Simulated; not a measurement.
**C6H4F2 (1,4-difluorobenzene) at PBE0/6-31G(d) (spherical functions)**

Aim: the energy change on altering one bond length of C6H4F2 (1,4-difluorobenzene) at PBE0/6-31G* (spherical functions), from 2 runs. 

The results are computed with an electronic-structure code.

37 further runs of the same task are left out: 37 set aside as unsound or not needed. Runs told in other sessions of the task aren't counted.

**1. The structure to begin with**

C6H4F2: 12 atoms, total charge 0, spin state singlet. SMILES: `Fc1ccc(F)cc1`. The shape is that of a PBE0-D4/def2-TZVP optimisation.

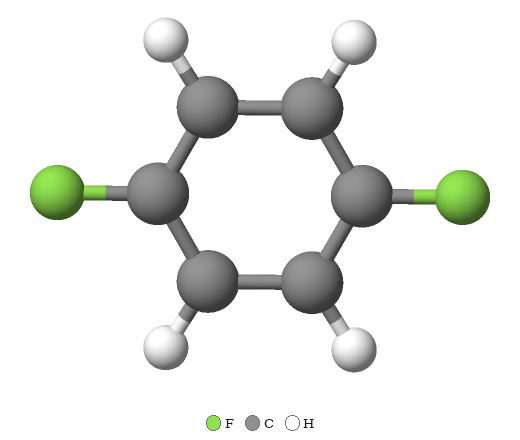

The structure, seen from a chosen angle (fluorine green, carbon grey, hydrogen white).

**2. A single-point energy at PBE0/6-31G(d) (spherical functions)**

The input, job.yaml:

```yaml
crystal:
  periodic: [false, false, false]
  atoms:
    - symbol: F
      position_ang: [0.818160, -1.507030, 2.087620]
    - symbol: C
      position_ang: [0.412470, -0.759890, 1.052710]
    - symbol: C
      position_ang: [0.723110, 0.585830, 1.036590]
    - symbol: C
      position_ang: [0.303270, 1.359200, -0.034740]
    - symbol: C
      position_ang: [-0.412610, 0.759910, -1.052630]
    - symbol: F
      position_ang: [-0.818110, 1.507050, -2.087630]
    - symbol: C
      position_ang: [-0.723140, -0.585820, -1.036580]
    - symbol: C
      position_ang: [-0.303280, -1.359200, 0.034760]
    - symbol: H
      position_ang: [1.286400, 1.016540, 1.854700]
    - symbol: H
      position_ang: [0.525830, 2.417480, -0.085970]
    - symbol: H
      position_ang: [-1.286320, -1.016580, -1.854740]
    - symbol: H
      position_ang: [-0.525770, -2.417490, 0.085910]
basis:
  gaussian: {orbitals: 6-31G_st_-spherical.json}
hamiltonian: {xc: {name: PBE0}}
accuracy: high
output: {orbitals: {seedname: orbitals}}
```

The basis set 6-31G* is read from a file made from the Basis Set Exchange's data (not shown).

The run is started by

```sh
$ dft run job.yaml --threads 1 --pin off --max-ram 3480MiB --events-out events.jsonl --progress --plain --runs-dir runs
```

Output:

```text
Warning: RAYON_NUM_THREADS=1 ignored (pool sized by the plan → 1); use --threads N
Functional definition: PBE0
  name "PBE0"
  parameter a = 0.25
  parameter kappa = 0.804
  parameter beta = 0.06672455060314922
  exchange = (1 - a)*pbe_x(kappa = kappa, mu = beta*pi^2/3) + a*exact_x
  correlation = pbe_c(beta = beta)
2917 factors; integrals over basis functions are off by at most 7.9e-9 eV
mean field evaluation 1: about -11703.0611 eV, gradient 4.3e1 eV
mean field evaluation 2: about -11703.4727 eV, gradient 4.1e1 eV
mean field evaluation 4: about -11707.3583 eV, gradient 1.8e0 eV
mean field evaluation 8: about -11707.7269 eV, gradient 1.3e-1 eV
mean field evaluation 16: about -11707.7269 eV, gradient 8.0e-5 eV
mean field -11707.72691796 eV, -430.2510284528 hartree, gradient 8.4e-8 eV, S^2 0.000000; 0 other end points of the search recorded, 0 dependent functions left out
reference -11707.72691955 eV, -430.2510285110 hartree; 29, 29 occupied and 91, 91 virtual orbitals, 2917 factors
Total energy: -11707.72691955 eV, -430.2510285110 hartree
```

It took 15 s on 1 thread of Arm Neoverse V2, shared host; peak memory 0.53 GiB.

**3. The distorted shape**

The input, job.yaml:

```yaml
crystal:
  periodic: [false, false, false]
  atoms:
    - {symbol: F, position_ang: [0.879000, -1.619076, 2.242822]}
    - {symbol: C, position_ang: [0.412470, -0.759890, 1.052710]}
    - {symbol: C, position_ang: [0.723110, 0.585830, 1.036590]}
    - {symbol: C, position_ang: [0.303270, 1.359200, -0.034740]}
    - {symbol: C, position_ang: [-0.412610, 0.759910, -1.052630]}
    - {symbol: F, position_ang: [-0.818110, 1.507050, -2.087630]}
    - {symbol: C, position_ang: [-0.723140, -0.585820, -1.036580]}
    - {symbol: C, position_ang: [-0.303280, -1.359200, 0.034760]}
    - {symbol: H, position_ang: [1.286400, 1.016540, 1.854700]}
    - {symbol: H, position_ang: [0.525830, 2.417480, -0.085970]}
    - {symbol: H, position_ang: [-1.286320, -1.016580, -1.854740]}
    - {symbol: H, position_ang: [-0.525770, -2.417490, 0.085910]}
basis:
  gaussian:
    orbitals: 6-31G_st_-spherical.json
hamiltonian:
  xc: pbe0
accuracy: high
output: {orbitals: {seedname: orbitals}}
```

The basis set 6-31G* is read from a file made from the Basis Set Exchange's data (not shown).

The run is started by

```sh
$ dft run job.yaml --threads 1 --pin off --max-ram 3480MiB --events-out events.jsonl --progress --plain --runs-dir runs
```

Output:

```text
Warning: RAYON_NUM_THREADS=1 ignored (pool sized by the plan → 1); use --threads N
Functional definition: PBE0
  name "PBE0"
  parameter a = 0.25
  parameter kappa = 0.804
  parameter beta = 0.06672455060314922
  exchange = (1 - a)*pbe_x(kappa = kappa, mu = beta*pi^2/3) + a*exact_x
  correlation = pbe_c(beta = beta)
2907 factors; integrals over basis functions are off by at most 7.3e-9 eV
mean field evaluation 1: about -11702.7099 eV, gradient 4.3e1 eV
mean field evaluation 2: about -11703.0251 eV, gradient 4.1e1 eV
mean field evaluation 4: about -11706.7855 eV, gradient 1.9e0 eV
mean field evaluation 8: about -11707.1433 eV, gradient 6.0e-1 eV
mean field evaluation 16: about -11707.1440 eV, gradient 4.6e-4 eV
mean field -11707.14400267 eV, -430.2296067110 hartree, gradient 1.5e-8 eV, S^2 0.000000; 0 other end points of the search recorded, 0 dependent functions left out
reference -11707.14400433 eV, -430.2296067718 hartree; 29, 29 occupied and 91, 91 virtual orbitals, 2907 factors
Total energy: -11707.14400433 eV, -430.2296067718 hartree
```

It took 16 s on 1 thread of Arm Neoverse V2, shared host; peak memory 0.53 GiB.

**4. Summary of results**

At PBE0/6-31G* (spherical functions):

| quantity | value |
| --- | --- |
| first shape: total energy | -430.25103 Eh |
| first shape: HOMO energy | -6.83 eV |
| first shape: LUMO energy | -0.38 eV |
| first shape: HOMO–LUMO gap | 6.45 eV |
| distorted shape: total energy | -430.22961 Eh |
| distorted shape: HOMO energy | -7.21 eV |
| distorted shape: LUMO energy | -0.58 eV |
| distorted shape: HOMO–LUMO gap | 6.63 eV |
| energy change with the F1–C2 bond stretched from 1.339 to 1.540 Å | 0.583 eV |

In words: With the F1–C2 bond stretched from 1.339 to 1.540 Å the energy rises by 0.58 eV (56.2 kJ/mol). The first shape isn't relaxed at this level, so the change isn't measured from a minimum.
